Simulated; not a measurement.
# Geometry relaxation of BiAs (part 1 of 2)

BiAs (4 atoms in the cell), computed with DFT PBE+D3(BJ), scalar-relativistic, plane waves, PAW, no spin polarisation.

The structure was made by a generator, so it may or may not be a known phase.

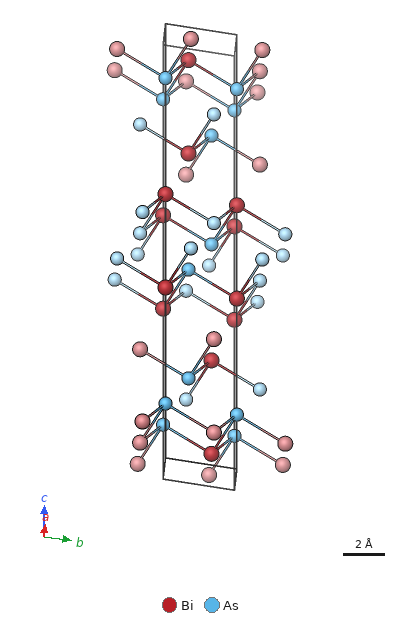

Figure 1. The starting structure (ball-and-stick view of the cell 3 times as large as that of the calculation, set on its symmetry axes, seen at an oblique angle; neighbours outside the cell are drawn fainter). An atom can appear more than once, as a periodic image.

**Input file**
```yaml
crystal:
  lattice:
    - [2.076096502, 1.1986348743, 7.4099623316]
    - [-2.076096502, 1.1986348743, 7.4099623316]
    - [0.0, -2.3972697486, 7.4099623316]
  atoms:
    - { symbol: Bi, position: [0.3924796845, 0.3924796845, 0.3924796845] }
    - { symbol: Bi, position: [0.6075203155, 0.6075203155, 0.6075203155] }
    - { symbol: As, position: [0.1252419052, 0.1252419052, 0.1252419052] }
    - { symbol: As, position: [0.8747580948, 0.8747580948, 0.8747580948] }
basis:
  ecutwfc: 420
kpoints:
  mp_grid: { grid: [12, 12, 12] }
hamiltonian:
  xc: pbe
  dispersion: d3bj
scf:
  occupations: { method: fermi_dirac, width: 0.15 }
output:
  forces: true
  stress: true
  eigenvalues: true
relax:
  adjacent_minimum: "off"
  f_tol: 0.001
  max_steps: 60
  cell: { stress_tol: 0.01 }
```

Command:
```bash
dft run input.yaml --threads 1 --pin off --max-ram 2560MiB --backend cpu --events-out ev --progress --plain --runs-dir out
```

**Output**
```
basis.fft_grid_basis auto: the FFT boxes are laid along the combinations [[1, 0, -1], [0, 1, -1], [0, 0, 1]] of the cell's own vectors, 4.152, 4.152 and 7.788 Å long. The dense box has 30×30×54 points. Along the cell's own vectors, as sized, it would have 54×54×54, 3.24 times as many. Of the 12 symmetry operations that the crystal satisfies within crystal.symmetry.tolerance (time reversal apart; of a slab, those that keep its plane) the dense box along the cell's own vectors carries 12, and the one as laid loses 8 of those. basis.fft_grid_basis: typed keeps the cell's own vectors: state it where this run's energies or levels are differenced outside the engine with another run's, or held beside a run that keeps those vectors.
band count auto-derived: 37 (N_el = 60.0; filled up to band 30; 36 by the electrons, moments and atoms)
Engine: dft, x86_64-unknown-linux-gnu
Pseudopotentials: kind: paw
Pseudopotential: Bi, paw, valence charge 15, recommended cutoff 420 eV (normal), Bi.paw
Pseudopotential: As, paw, valence charge 15, recommended cutoff 420 eV (normal), As.paw
Functional definition: PBE
  parameter kappa = 0.804
  parameter beta = 0.06672455060314922
  exchange = pbe_x(kappa = kappa, mu = beta*pi^2/3)
  correlation = pbe_c(beta = beta)
Crystal: 4 atoms, lattice volume = 110.637 Å³
Basis set: ecut = 420 eV, 2143 PW (Γ), FFT grids on a1−a3, a2−a3, a3, exchange–correlation on 60×60×108 points (8 copies of the dense FFT grid, shifted against one another)
Bands: 37, of which v1, the nominal top of the filled ones, is band 30 counted from 1 (29 counted from 0)
Symmetry: 12 space group operations
Space group: R-3m (ITA 166), of the structure as read, at distance tolerance 4.8e-5 Å
k-points: 189 of 1728
Non-local potential: Bi, projectors of the file, l = 0: 2, l = 1: 2, l = 2: 2, l = 3: 2
Non-local potential: As, projectors of the file, l = 0: 2, l = 1: 2, l = 2: 3, l = 3: 1
PAW form: soft (Blöchl's): semilocal exchange-correlation on the pseudo side does not see the compensation charge
PAW one-centre angular grid: Bi, 590 points (default); XC on 64 Gauss nodes
PAW one-centre angular grid: As, 590 points (default); XC on 64 Gauss nodes
Initial density: superposition of atomic densities (neutral atoms: chi_scale 0, normalization atom), corrected by the library's trained network
Initial wavefunctions: pseudopotential atomic-orbital guess
Functional: x = pbe(κ = 0.804, μ = 0.2195149727645171), c = pbe(β = 0.06672455060314922)
SCF iter   1: F=—  HF=-34507.009855 eV  |F-HF|=—  |Δ(HF+E_count)|=         —  Δρ=1.64e-3  dr2=5.65e-3  ethr=1.77e-3  ⟨swp⟩=7.2  Hψ=29037  notcnv=0
preconditioner: auto → Kerker (q_TF=auto, 2.464 Å⁻¹)  [metal: Δε(μ)=0.087 eV  Ē_g=9.054 eV  σ=0.150 eV  W_gap=0.14  n_scr=28 (ndim 8)  ℏωp=15.8 eV  f_vac=0.005  D(μ)=0.65/eV (n_scr^D=2)]
SCF iter   2: F=—  HF=-34507.007786 eV  |F-HF|=—  |Δ(HF+E_count)|=   2.07e-3  Δρ=8.94e-4  dr2=2.29e-3  ethr=9.42e-6  ⟨swp⟩=2.7  Hψ=14704  notcnv=0
SCF iter   3: F=—  HF=-34507.007778 eV  |F-HF|=—  |Δ(HF+E_count)|=   8.19e-6  Δρ=3.26e-4  dr2=4.70e-4  ethr=3.82e-6  ⟨swp⟩=2.0  Hψ=10825  notcnv=0
SCF iter   4: F=—  HF=-34507.007679 eV  |F-HF|=—  |Δ(HF+E_count)|=   9.85e-5  Δρ=1.81e-4  dr2=9.39e-5  ethr=7.83e-7  ⟨swp⟩=2.0  Hψ=11797  notcnv=0
SCF iter   5: F=—  HF=-34507.007682 eV  |F-HF|=—  |Δ(HF+E_count)|=   2.54e-6  Δρ=7.55e-5  dr2=3.00e-5  ethr=1.56e-7  ⟨swp⟩=2.8  Hψ=11008  notcnv=0
SCF iter   6: F=—  HF=-34507.007680 eV  |F-HF|=—  |Δ(HF+E_count)|=   1.52e-6  Δρ=4.45e-5  dr2=2.84e-6  ethr=5.00e-8  ⟨swp⟩=2.6  Hψ=10671  notcnv=0
SCF iter   7: F=—  HF=-34507.007680 eV  |F-HF|=—  |Δ(HF+E_count)|=   1.31e-7  Δρ=1.02e-5  dr2=1.71e-7  ethr=4.73e-9  ⟨swp⟩=2.0  Hψ=12680  notcnv=0
SCF iter   8: F=-34507.007680 eV  HF=-34507.007680 eV  |F-HF|=2.73e-9  |Δ(HF+E_count)|=   8.29e-8  Δρ=3.29e-6  dr2=1.45e-8  ethr=1.67e-10  ⟨swp⟩=5.5  Hψ=25535  notcnv=0
SCF 1 converged in 8 iterations: F = -34507.007680 eV  dr2 = 1.45e-8
  greatest PAW one-centre occupation: 0.999 electrons in one spin orbital (limit 2), on the As atom at site 3 (counted from 0), in its partial waves of l = 2
relax step   1: F+E_penalty+E_count = -34507.00768024 eV  Δ(F+E_penalty+E_count) = +0.000e0 eV  max|allowed force component| = 2.852e-2 eV/Å  Δτ_max = 0.0000 Å  P = +0.021 GPa  Ω = 110.637 Å³  (8 SCF iters, dr2 threshold 1.00e-7 eV, accepted)
Crystal: 4 atoms, lattice volume = 110.453 Å³
Basis set: ecut = 420 eV, 2137 PW (Γ), FFT grids on a1−a3, a2−a3, a3, exchange–correlation on 60×60×108 points (8 copies of the dense FFT grid, shifted against one another)
Initial density: handed on by an earlier stage of this run
Initial wavefunctions: those handed on with the density
iter 1 solved again at ethr=3.77e-7 eV; its pass at ethr=3.10e-3 eV (dr2=2.26e-4 eV) is discarded
SCF iter   1: F=—  HF=-34507.007773 eV  |F-HF|=—  |Δ(HF+E_count)|=         —  Δρ=3.17e-4  dr2=2.18e-4  ethr=3.77e-7  ⟨swp⟩=3.0  Hψ=33914  notcnv=0
preconditioner: auto → Kerker (q_TF=auto, 2.464 Å⁻¹)  [metal: Δε(μ)=0.091 eV  Ē_g=9.050 eV  σ=0.150 eV  W_gap=0.15  n_scr=28 (ndim 8)  ℏωp=15.8 eV  f_vac=0.004  D(μ)=0.68/eV (n_scr^D=2)]
SCF iter   2: F=—  HF=-34507.007748 eV  |F-HF|=—  |Δ(HF+E_count)|=   2.48e-5  Δρ=1.77e-4  dr2=6.72e-5  ethr=3.63e-7  ⟨swp⟩=1.0  Hψ=6993  notcnv=0
SCF iter   3: F=—  HF=-34507.007746 eV  |F-HF|=—  |Δ(HF+E_count)|=   2.19e-6  Δρ=3.93e-5  dr2=3.72e-6  ethr=1.12e-7  ⟨swp⟩=2.2  Hψ=11932  notcnv=0
SCF iter   4: F=—  HF=-34507.007743 eV  |F-HF|=—  |Δ(HF+E_count)|=   2.82e-6  Δρ=2.23e-5  dr2=5.98e-7  ethr=6.20e-9  ⟨swp⟩=2.0  Hψ=12642  notcnv=0
SCF iter   5: F=-34507.007743 eV  HF=-34507.007743 eV  |F-HF|=4.06e-9  |Δ(HF+E_count)|=   1.19e-7  Δρ=5.26e-6  dr2=4.30e-8  ethr=8.47e-11  ⟨swp⟩=4.0  Hψ=28853  notcnv=0
SCF 2 converged in 5 iterations: F = -34507.007743 eV  dr2 = 4.30e-8
relax step   2: F+E_penalty+E_count = -34507.00774320 eV  Δ(F+E_penalty+E_count) = -6.296e-5 eV  max|allowed force component| = 3.767e-2 eV/Å  Δτ_max = 0.0071 Å  P = -0.022 GPa  Ω = 110.453 Å³  energy of the carried Pulay correction = +3.340e-5 eV  (5 SCF iters, dr2 threshold 5.08e-8 eV, accepted)
Crystal: 4 atoms, lattice volume = 110.385 Å³
Basis set: ecut = 420 eV, 2113 PW (Γ), FFT grids on a1−a3, a2−a3, a3, exchange–correlation on 60×60×108 points (8 copies of the dense FFT grid, shifted against one another)
iter 1 solved again at ethr=1.71e-7 eV; its pass at ethr=3.10e-3 eV (dr2=1.03e-4 eV) is discarded
SCF iter   1: F=—  HF=-34507.007831 eV  |F-HF|=—  |Δ(HF+E_count)|=         —  Δρ=3.49e-4  dr2=1.06e-4  ethr=1.71e-7  ⟨swp⟩=3.6  Hψ=34109  notcnv=0
preconditioner: auto → Kerker (q_TF=auto, 2.465 Å⁻¹)  [metal: Δε(μ)=0.092 eV  Ē_g=9.057 eV  σ=0.150 eV  W_gap=0.15  n_scr=28 (ndim 8)  ℏωp=15.8 eV  f_vac=0.005  D(μ)=0.68/eV (n_scr^D=2)]
SCF iter   2: F=—  HF=-34507.007826 eV  |F-HF|=—  |Δ(HF+E_count)|=   5.05e-6  Δρ=2.05e-4  dr2=4.23e-5  ethr=1.71e-7  ⟨swp⟩=1.0  Hψ=6993  notcnv=0
SCF iter   3: F=—  HF=-34507.007824 eV  |F-HF|=—  |Δ(HF+E_count)|=   1.79e-6  Δρ=2.69e-5  dr2=2.88e-6  ethr=7.05e-8  ⟨swp⟩=2.6  Hψ=12327  notcnv=0
SCF iter   4: F=—  HF=-34507.007823 eV  |F-HF|=—  |Δ(HF+E_count)|=   9.86e-7  Δρ=1.87e-5  dr2=7.06e-7  ethr=4.80e-9  ⟨swp⟩=2.0  Hψ=11623  notcnv=0
SCF iter   5: F=-34507.007823 eV  HF=-34507.007823 eV  |F-HF|=3.42e-8  |Δ(HF+E_count)|=   1.13e-9  Δρ=5.24e-6  dr2=8.16e-8  ethr=1.48e-10  ⟨swp⟩=4.1  Hψ=28219  notcnv=0
SCF 3 converged in 5 iterations: F = -34507.007823 eV  dr2 = 8.16e-8
relax step   3: F+E_penalty+E_count = -34507.00782314 eV  Δ(F+E_penalty+E_count) = -7.994e-5 eV  max|allowed force component| = 1.773e-2 eV/Å  Δτ_max = 0.0089 Å  P = +0.050 GPa  Ω = 110.385 Å³  energy of the carried Pulay correction = +4.569e-5 eV  (5 SCF iters, dr2 threshold 8.87e-8 eV, accepted)
Crystal: 4 atoms, lattice volume = 110.628 Å³
iter 1 solved again at ethr=5.27e-8 eV; its pass at ethr=3.10e-3 eV (dr2=3.16e-5 eV) is discarded
SCF iter   1: F=—  HF=-34507.007905 eV  |F-HF|=—  |Δ(HF+E_count)|=         —  Δρ=2.17e-4  dr2=2.70e-5  ethr=5.27e-8  ⟨swp⟩=3.0  Hψ=34301  notcnv=0
preconditioner: auto → Kerker (q_TF=auto, 2.464 Å⁻¹)  [metal: Δε(μ)=0.090 eV  Ē_g=9.047 eV  σ=0.150 eV  W_gap=0.15  n_scr=28 (ndim 8)  ℏωp=15.8 eV  f_vac=0.005  D(μ)=0.67/eV (n_scr^D=2)]
SCF iter   2: F=—  HF=-34507.007910 eV  |F-HF|=—  |Δ(HF+E_count)|=   5.14e-6  Δρ=1.25e-4  dr2=9.23e-6  ethr=4.51e-8  ⟨swp⟩=1.0  Hψ=6993  notcnv=0
SCF iter   3: F=—  HF=-34507.007915 eV  |F-HF|=—  |Δ(HF+E_count)|=   4.59e-6  Δρ=1.56e-5  dr2=3.97e-7  ethr=1.54e-8  ⟨swp⟩=2.0  Hψ=11505  notcnv=0
SCF iter   4: F=—  HF=-34507.007915 eV  |F-HF|=—  |Δ(HF+E_count)|=   1.04e-7  Δρ=4.26e-6  dr2=3.05e-8  ethr=6.62e-10  ⟨swp⟩=2.0  Hψ=12669  notcnv=0
SCF iter   5: F=-34507.007915 eV  HF=-34507.007915 eV  |F-HF|=1.09e-9  |Δ(HF+E_count)|=   7.49e-9  Δρ=2.32e-6  dr2=1.09e-8  ethr=3.27e-11  ⟨swp⟩=4.8  Hψ=25438  notcnv=0
SCF 4 converged in 5 iterations: F = -34507.007915 eV  dr2 = 1.09e-8
relax step   4: F+E_penalty+E_count = -34507.00791495 eV  Δ(F+E_penalty+E_count) = -9.181e-5 eV  max|allowed force component| = 5.573e-3 eV/Å  Δτ_max = 0.0057 Å  P = -0.052 GPa  Ω = 110.628 Å³  energy of the carried Pulay correction = +1.694e-6 eV  (5 SCF iters, dr2 threshold 1.96e-8 eV, accepted)
Crystal: 4 atoms, lattice volume = 110.548 Å³
iter 1 solved again at ethr=3.28e-9 eV; its pass at ethr=3.10e-3 eV (dr2=1.97e-6 eV) is discarded
SCF iter   1: F=—  HF=-34507.007948 eV  |F-HF|=—  |Δ(HF+E_count)|=         —  Δρ=2.60e-5  dr2=8.84e-7  ethr=3.28e-9  ⟨swp⟩=3.0  Hψ=36316  notcnv=0
preconditioner: auto → Kerker (q_TF=auto, 2.464 Å⁻¹)  [metal: Δε(μ)=0.091 eV  Ē_g=9.051 eV  σ=0.150 eV  W_gap=0.15  n_scr=28 (ndim 8)  ℏωp=15.8 eV  f_vac=0.004  D(μ)=0.67/eV (n_scr^D=2)]
SCF iter   2: F=—  HF=-34507.007954 eV  |F-HF|=—  |Δ(HF+E_count)|=   5.73e-6  Δρ=1.72e-5  dr2=4.17e-7  ethr=1.47e-9  ⟨swp⟩=1.0  Hψ=6993  notcnv=0
SCF iter   3: F=—  HF=-34507.007954 eV  |F-HF|=—  |Δ(HF+E_count)|=   1.77e-8  Δρ=3.58e-6  dr2=2.30e-8  ethr=6.95e-10  ⟨swp⟩=3.0  Hψ=11160  notcnv=0
SCF iter   4: F=-34507.007954 eV  HF=-34507.007954 eV  |F-HF|=1.04e-9  |Δ(HF+E_count)|=  7.20e-10  Δρ=1.95e-6  dr2=6.10e-9  ethr=1.92e-11  ⟨swp⟩=4.6  Hψ=25146  notcnv=0
SCF 5 converged in 4 iterations: F = -34507.007954 eV  dr2 = 6.10e-9
relax step   5: F+E_penalty+E_count = -34507.00795367 eV  Δ(F+E_penalty+E_count) = -3.872e-5 eV  max|allowed force component| = 1.726e-3 eV/Å  Δτ_max = 0.0001 Å  P = -0.001 GPa  Ω = 110.548 Å³  energy of the carried Pulay correction = +1.620e-5 eV  (4 SCF iters, dr2 threshold 1.15e-8 eV, accepted)
Crystal: 4 atoms, lattice volume = 110.573 Å³
iter 1 solved again at ethr=2.54e-9 eV; its pass at ethr=3.10e-3 eV (dr2=1.52e-6 eV) is discarded
SCF iter   1: F=—  HF=-34507.007948 eV  |F-HF|=—  |Δ(HF+E_count)|=         —  Δρ=2.50e-5  dr2=8.92e-7  ethr=2.54e-9  ⟨swp⟩=3.0  Hψ=36020  notcnv=0
preconditioner: auto → Kerker (q_TF=auto, 2.464 Å⁻¹)  [metal: Δε(μ)=0.092 eV  Ē_g=9.051 eV  σ=0.150 eV  W_gap=0.15  n_scr=28 (ndim 8)  ℏωp=15.8 eV  f_vac=0.005  D(μ)=0.67/eV (n_scr^D=2)]
SCF iter   2: F=—  HF=-34507.007953 eV  |F-HF|=—  |Δ(HF+E_count)|=   5.73e-6  Δρ=1.52e-5  dr2=3.88e-7  ethr=1.49e-9  ⟨swp⟩=1.0  Hψ=6993  notcnv=0
SCF iter   3: F=—  HF=-34507.007953 eV  |F-HF|=—  |Δ(HF+E_count)|=   4.14e-8  Δρ=2.94e-6  dr2=3.11e-8  ethr=6.47e-10  ⟨swp⟩=2.4  Hψ=12720  notcnv=0
SCF iter   4: F=—  HF=-34507.007953 eV  |F-HF|=—  |Δ(HF+E_count)|=   6.97e-9  Δρ=1.92e-6  dr2=7.96e-9  ethr=5.18e-11  ⟨swp⟩=2.0  Hψ=12234  notcnv=0
SCF iter   5: F=—  HF=-34507.007953 eV  |F-HF|=—  |Δ(HF+E_count)|=  2.33e-10  Δρ=5.78e-7  dr2=9.25e-10  ethr=1.33e-11  ⟨swp⟩=2.1  Hψ=8771  notcnv=0
SCF iter   6: F=-34507.007953 eV  HF=-34507.007953 eV  |F-HF|=0.00e0  |Δ(HF+E_count)|=  1.53e-10  Δρ=1.91e-7  dr2=1.16e-10  ethr=1.00e-12  ⟨swp⟩=4.9  Hψ=23589  notcnv=0
SCF 6 converged in 6 iterations: F = -34507.007953 eV  dr2 = 1.16e-10
relax step   6: F+E_penalty+E_count = -34507.00795331 eV  Δ(F+E_penalty+E_count) = +3.534e-7 eV  max|allowed force component| = 2.056e-5 eV/Å  Δτ_max = 0.0006 Å  P = +0.000 GPa  Ω = 110.573 Å³  energy of the carried Pulay correction = +1.158e-5 eV  (6 SCF iters, dr2 threshold 3.45e-10 eV, accepted)
Initial wavefunctions: pseudopotential atomic-orbital guess (no wavefunctions were taken with the density)
iter 1 solved again at ethr=1.33e-7 eV; its pass at ethr=3.10e-3 eV (dr2=7.99e-5 eV) is discarded
```

The PBE+D3(BJ) cell relaxation behind this (4 atoms in its input) needed 3.6 min of wall time on one thread of Intel Xeon at 2.7 GHz, with a peak memory of 0.82 GiB. The host was shared, and the program was a development build.
